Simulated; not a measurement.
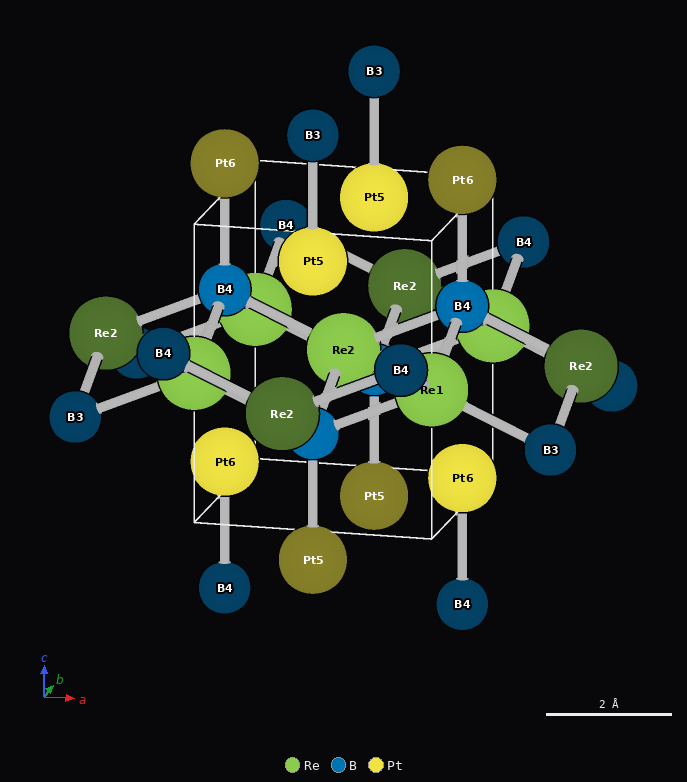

Figure 1. The structure (ball-and-stick view of the cell of the calculation, seen slightly off an axis; neighbours outside the cell are drawn fainter; atoms are numbered from 1 in the order of the input). Near neighbours in the crystal (not all of them lie inside the picture): Re has 4 B at 2.16 Å; B has 1 Pt at 2.11 Å and 4 Re at 2.16 Å; Pt has 1 B at 2.11 Å.

Run report: RePtB, band-structure calculation

RePtB (6 atoms in the cell), computed with DFT PBE, scalar-relativistic, plane waves, PAW, no spin polarisation.

The structure was made by a generator, so it may or may not be a known phase. Figures and captions count atoms from 1; the log counts them from 0 in places.

### Input file
```yaml
crystal:
  lattice:
    - [3.9564139194, 0.0, 0.0]
    - [0.0, 3.9564139194, 0.0]
    - [0.0, 0.0, 4.9943087329]
  atoms:
    - { symbol: Re, position: [0.0, 0.0, 0.5] }
    - { symbol: Re, position: [0.5, 0.5, 0.5] }
    - { symbol: B, position: [0.5, 0.0, 0.3260081098] }
    - { symbol: B, position: [0.0, 0.5, 0.6739918902] }
    - { symbol: Pt, position: [0.5, 0.0, 0.9030218093] }
    - { symbol: Pt, position: [0.0, 0.5, 0.0969781907] }
basis:
  ecutwfc: 420
kpoints:
  mp_grid: { grid: [10, 10, 8] }
  band_path:
    path:
      - [[0.0, 0.0, 0.0], [0.0, 0.5, 0.0], [0.5, 0.5, 0.0], [0.0, 0.0, 0.0], [0.0, 0.0, 0.5], [0.0, 0.5, 0.5], [0.5, 0.5, 0.5], [0.0, 0.0, 0.5]]
      - [[0.0, 0.5, 0.0], [0.0, 0.5, 0.5]]
      - [[0.5, 0.5, 0.0], [0.5, 0.5, 0.5]]
    npoints: 14
hamiltonian:
  xc: pbe
scf:
  occupations: { method: gaussian, width: 0.1 }
  n_extra_bands: 15
output:
  forces: true
  stress: true
  eigenvalues: true
  populations: true
  dos: { projected: true, de: 0.02, nscf_kmesh: { grid: [12, 12, 10] } }
  bader: true
```

Machine: 1 thread of Arm Neoverse V1, 24 GiB of memory available, shared host.

Command:
```bash
dft run input.yaml --threads 1 --pin off --max-ram 2560MiB --backend cpu --events-out ev --progress --plain --runs-dir out
```

### Log
```
scf.n_extra_bands = 15 over 36 filled bands (N_el = 72.0): the run solves 51 bands
Engine: dft, aarch64-unknown-linux-gnu
Pseudopotentials: kind: paw
Pseudopotential: Re, paw, valence charge 15, recommended cutoff 420 eV (normal), Re.paw
Pseudopotential: B, paw, valence charge 3, recommended cutoff 420 eV (normal), B.paw
Pseudopotential: Pt, paw, valence charge 18, recommended cutoff 420 eV (normal), Pt.paw
Functional definition: PBE
  parameter kappa = 0.804
  parameter beta = 0.06672455060314922
  exchange = pbe_x(kappa = kappa, mu = beta*pi^2/3)
  correlation = pbe_c(beta = beta)
Crystal: 6 atoms, lattice volume = 78.177 Å³
Basis set: ecut = 420 eV, 1537 PW (Γ), exchange–correlation on 54×54×72 points (8 copies of the dense FFT grid, shifted against one another)
Bands: 51, of which v1, the nominal top of the filled ones, is band 36 counted from 1 (35 counted from 0)
Symmetry: 16 space group operations
Space group: P4/nmm (ITA 129), of the structure as read, at distance tolerance 4.3e-5 Å
k-points: 105 of 800
Non-local potential: Re, projectors of the file, l = 0: 3, l = 1: 2, l = 2: 2, l = 3: 1
Non-local potential: B, projectors of the file, l = 0: 2, l = 1: 2, l = 2: 1
Non-local potential: Pt, projectors of the file, l = 0: 3, l = 1: 2, l = 2: 2, l = 3: 1
PAW form: soft (Blöchl's): semilocal exchange-correlation on the pseudo side does not see the compensation charge
PAW one-centre angular grid: Re, 590 points (default); XC on 64 Gauss nodes
PAW one-centre angular grid: B, 110 points (default); XC on 64 Gauss nodes
PAW one-centre angular grid: Pt, 590 points (default); XC on 64 Gauss nodes
Initial density: superposition of atomic densities (neutral atoms: chi_scale 0, normalization atom), corrected by the library's trained network
Initial wavefunctions: pseudopotential atomic-orbital guess
Functional: x = pbe(κ = 0.804, μ = 0.2195149727645171), c = pbe(β = 0.06672455060314922)
SCF iter   1: F=—  HF=-47094.013330 eV  |F-HF|=—  |Δ(HF+E_count)|=         —  Δρ=1.03e-2  dr2=5.18e-2  ethr=1.77e-3  ⟨swp⟩=5.7  Hψ=20520  notcnv=0  defer=98
preconditioner: auto → Kerker (q_TF=auto, 2.691 Å⁻¹)  [metal: Δε(μ)=0.014 eV  Ē_g=9.964 eV  σ=0.100 eV  W_gap=0.08  n_scr=28 (ndim 8)  ℏωp=26.6 eV  f_vac=0.000  D(μ)=1.66/eV (n_scr^D=6)]
SCF iter   2: F=—  HF=-47094.013278 eV  |F-HF|=—  |Δ(HF+E_count)|=   5.22e-5  Δρ=6.13e-3  dr2=2.08e-2  ethr=7.20e-5  ⟨swp⟩=1.1  Hψ=6205  notcnv=0  defer=158
SCF iter   3: F=—  HF=-47094.013008 eV  |F-HF|=—  |Δ(HF+E_count)|=   2.70e-4  Δρ=5.46e-4  dr2=3.86e-4  ethr=2.89e-5  ⟨swp⟩=2.0  Hψ=6414  notcnv=0  defer=158
SCF iter   4: F=—  HF=-47094.012967 eV  |F-HF|=—  |Δ(HF+E_count)|=   4.15e-5  Δρ=1.22e-4  dr2=4.40e-5  ethr=5.36e-7  ⟨swp⟩=2.5  Hψ=7128  notcnv=0  defer=158
SCF iter   5: F=—  HF=-47094.012977 eV  |F-HF|=—  |Δ(HF+E_count)|=   9.82e-6  Δρ=4.04e-5  dr2=2.32e-6  ethr=6.10e-8  ⟨swp⟩=2.4  Hψ=6242  notcnv=0  defer=158
SCF iter   6: F=-47094.012976 eV  HF=-47094.012976 eV  |F-HF|=3.14e-8  |Δ(HF+E_count)|=   3.44e-7  Δρ=9.27e-6  dr2=8.74e-8  ethr=1.39e-10  ⟨swp⟩=8.3  Hψ=25066  notcnv=0
SCF 1 converged in 6 iterations: F = -47094.012976 eV  dr2 = 8.74e-8
  greatest PAW one-centre occupation: 1.000 electrons in one spin orbital (limit 2), on the Pt atom at site 5 (counted from 0), in its partial waves of l = 0
```

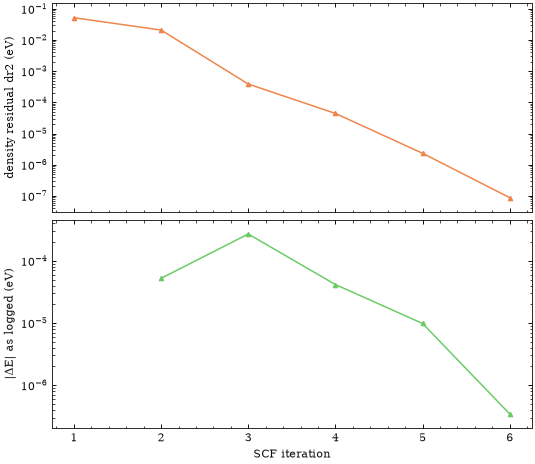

Figure 2. Convergence of the self-consistent field: density residual dr2 and size of the energy change against the SCF iteration. The residual falls at every step.

```
NSCF: frozen V_eff on 129 k-points
NSCF: frozen V_eff on 168 k-points
SCF converged after 6 iterations
Free energy (F): -47094.012976 eV
Harris-Foulkes:  -47094.012976 eV  (|F-HF|=3.14e-8)
Internal energy: -47094.004631 eV  (E = F + TS)
E sigma→0 (E₀):  -47094.008803 eV
Entropy (-TS):   -0.008346 eV (-1.391 meV/atom)
Fermi energy:    19.832481 eV
--- Per-component energies (eV) ---
  E_band       = -593.095040
  E_kinetic    = 2454.345932
  E_local      = -5378.770033  (includes V_loc(G=0)·N_el)
  E_nonlocal   = 519.878385
  E_hartree    = 1984.771808
  E_xc         = -1395.242798
  E_vxc        = -1289.330068  (∫ρ·V_xc dr)
  E_paw        = -36382.983048  (= ΣΔE_a)
  E_vpaw       = -868.762724  (= ΣTr[D̂ρ^β])
  E_aug_tail   = 0.000256  (compensation charges beyond the density's cutoff)
  E_ewald      = -8896.005133
  E_smearing   = -0.008346  (= −TS)
  E_closure    = 0.000000  (closes the sum)
  Σ components = -47094.012976   (vs F -47094.012976, Δ=0.00e0)
--- Forces (eV/Å), atoms counted from 1 ---
  atom   1  Re     0.00000000     0.00000000     0.00000000
  atom   2  Re     0.00000000     0.00000000     0.00000000
  atom   3  B      0.00000000     0.00000000    -0.00221654
  atom   4  B      0.00000000     0.00000000     0.00221654
  atom   5  Pt     0.00000000     0.00000000     0.00188650
  atom   6  Pt     0.00000000     0.00000000    -0.00188650
  max |Σ_I F_I| component: 0.00e0 eV/Å
--- Stress (GPa, compression-positive) ---
        0.008709       0.000000       0.000000
        0.000000       0.008709       0.000000
        0.000000       0.000000       0.005303
  P = ⅓ Tr σ = 0.0076 GPa (0.076 kbar)
--- Band table (eV; the first three rows and the last of 105) ---
  k-point 0: bands = ["-78.7666", "-78.7585", "-60.4402", "-60.3758", "-33.1824", "-33.1785", "-32.9464", "-32.9464", "-32.8534", "-32.8534", "-22.5739", "-22.5739", "-22.4609", "-22.3400", "-22.0657", "-22.0657", "8.1361", "10.4854", "12.8928", "13.7332", "13.7332", "14.4104", "14.5798", "14.8068", "16.1666", "16.1666", "16.4690", "16.4848", "17.8494", "17.9150", "17.9150", "18.0666", "18.7336", "19.0692", "19.0692", "20.9581", "21.0350", "21.0350", "21.3807", "21.6330", "22.8292", "23.3794", "23.7676", "25.1682", "25.1682", "28.2083", "28.2083", "28.7444", "29.6595", "30.4091", "31.8043"]
  k-point 1: bands = ["-78.7666", "-78.7585", "-60.4402", "-60.3758", "-33.1826", "-33.1782", "-32.9464", "-32.9464", "-32.8534", "-32.8534", "-22.5739", "-22.5739", "-22.4613", "-22.3401", "-22.0658", "-22.0658", "8.2307", "10.5416", "12.7812", "13.8204", "13.8204", "14.4853", "14.5396", "14.6256", "16.2125", "16.2125", "16.2687", "16.3674", "17.5202", "17.5202", "17.7433", "18.1634", "18.7891", "19.0506", "19.0506", "20.9189", "21.3459", "21.3459", "21.3765", "21.8556", "22.9073", "23.7676", "23.8911", "25.3645", "25.3645", "28.0721", "28.0721", "28.6533", "29.7401", "30.2150", "31.8288"]
  k-point 2: bands = ["-78.7666", "-78.7585", "-60.4402", "-60.3758", "-33.1831", "-33.1776", "-32.9463", "-32.9463", "-32.8535", "-32.8535", "-22.5740", "-22.5740", "-22.4620", "-22.3403", "-22.0658", "-22.0658", "8.4935", "10.6787", "12.4398", "14.0070", "14.0767", "14.0767", "14.6899", "14.7566", "15.9299", "16.1147", "16.3024", "16.3024", "16.8065", "16.8065", "17.4581", "18.1341", "18.8239", "18.8239", "18.9102", "20.8418", "21.3597", "22.0687", "22.0687", "22.2963", "23.5732", "23.7677", "24.9348", "25.8443", "25.8443", "27.7062", "27.7062", "28.5023", "29.6387", "29.8638", "31.8522"]
  k-point 104: bands = ["-78.7625", "-78.7625", "-60.4078", "-60.4078", "-33.1805", "-33.1805", "-32.9591", "-32.9591", "-32.8454", "-32.8454", "-22.6510", "-22.6510", "-22.4003", "-22.4003", "-22.0073", "-22.0073", "11.5012", "11.5012", "12.2871", "12.2871", "14.8464", "14.8464", "15.4615", "15.4615", "16.1938", "16.1938", "16.4385", "16.4385", "17.1083", "17.1083", "17.5922", "17.5922", "17.8668", "17.8668", "18.9372", "18.9372", "20.5372", "20.5372", "20.8854", "20.8854", "21.7733", "21.7733", "23.8055", "23.8055", "26.5514", "26.5514", "28.1415", "28.1415", "30.5983", "30.5983", "33.3499"]
--- Löwdin populations: 6 sites ---
  site symbol       q [e]
     0     Re     14.3750
     1     Re     14.3750
     2      B      3.8446
     3      B      3.8446
     4     Pt     17.5796
     5     Pt     17.5796
  spilling = 0.005577 (of n_electrons = 72.000000)
--- Bader charges: 6 sites ---
  site symbol  charge [e]  shift [e]
     0     Re      0.5615     0.0034
     1     Re      0.5616     0.0034
     2      B     -0.2290     0.0048
     3      B     -0.2291     0.0048
     4     Pt     -0.3324     0.0015
     5     Pt     -0.3325     0.0015
  estimated error of the sums over rays = 9.6e-4 e
```

### File bader_charges.tsv
```
# site	symbol	x_ang	y_ang	z_ang	partial_charge_e	electrons	volume_ang3	relative_density_drop	shared_charge_e	partial_wave_shift_e
# quadrature_error_electrons = 9.6e-4
0	Re	0.0000	0.0000	2.4972	0.56146	74.43854	13.70	-	0.56146	0.00337
1	Re	1.9782	1.9782	2.4972	0.56155	74.43845	13.70	-	0.56155	0.00338
2	B	1.9782	0.0000	1.6282	-0.22905	5.22905	7.22	-	-0.22905	0.00484
3	B	0.0000	1.9782	3.3661	-0.22906	5.22906	7.22	-	-0.22906	0.00484
4	Pt	1.9782	0.0000	4.5100	-0.33244	78.33244	18.17	-	-0.33244	0.00147
5	Pt	0.0000	1.9782	0.4843	-0.33247	78.33247	18.17	-	-0.33247	0.00147
```

### File populations.tsv
```
# site	symbol	l	j	q
# orbitals = lowdin
# n_electrons = 72.000000
# spilling = 0.005577
0	Re	0_5S	-	1.925657
0	Re	0_6S	-	0.637721
0	Re	1_5P	-	5.975177
0	Re	2_5D	-	5.836457
1	Re	0_5S	-	1.925657
1	Re	0_6S	-	0.637721
1	Re	1_5P	-	5.975177
1	Re	2_5D	-	5.836457
2	B	0_2S	-	1.082880
2	B	1_2P	-	2.761734
3	B	0_2S	-	1.082880
3	B	1_2P	-	2.761734
4	Pt	0_5S	-	1.972513
4	Pt	0_6S	-	0.759613
4	Pt	1_5P	-	5.989136
4	Pt	2_5D	-	8.858356
5	Pt	0_5S	-	1.972513
5	Pt	0_6S	-	0.759613
5	Pt	1_5P	-	5.989136
5	Pt	2_5D	-	8.858356
```

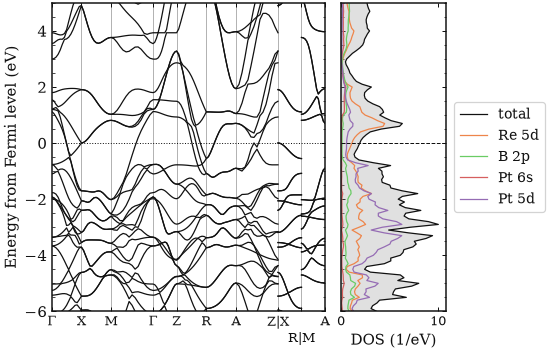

Figure 3. Band structure along Γ–X–M–Γ–Z–R–A–Z|X–R|M–A and density of states (projected on Löwdin-orthogonalised atomic shells), with energies from the Fermi level. Bands cross the Fermi level: a metal at this level of theory.

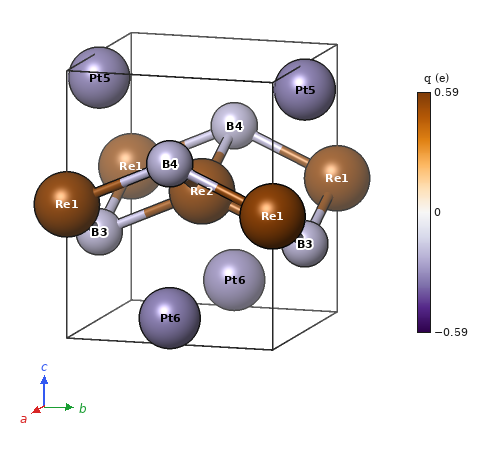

Figure 4. Bader charges, as the colour of each atom (ball-and-stick view of the cell of the calculation, seen slightly off an axis; atoms are numbered from 1 in the order of the input). By element: Re +0.56, B −0.23 and Pt −0.33 e.

### Summary

| quantity | value |
| --- | --- |
| outcome | converged |
| space group (tolerance 0.01 Å) | P4/nmm (129) |
| electrons treated | 72 |
| free energy | −47094.0130 eV |
| Fermi energy | 19.832 eV |
| gap on the k-point mesh | none (metallic) |
| pressure | 0.01 GPa |
| largest force (length of the vector) | 0.002 eV/Å |
| wall time | 2.3 min |
| peak memory | 0.67 GiB |

Spin–orbit coupling is left out, which matters for Pt and Re.
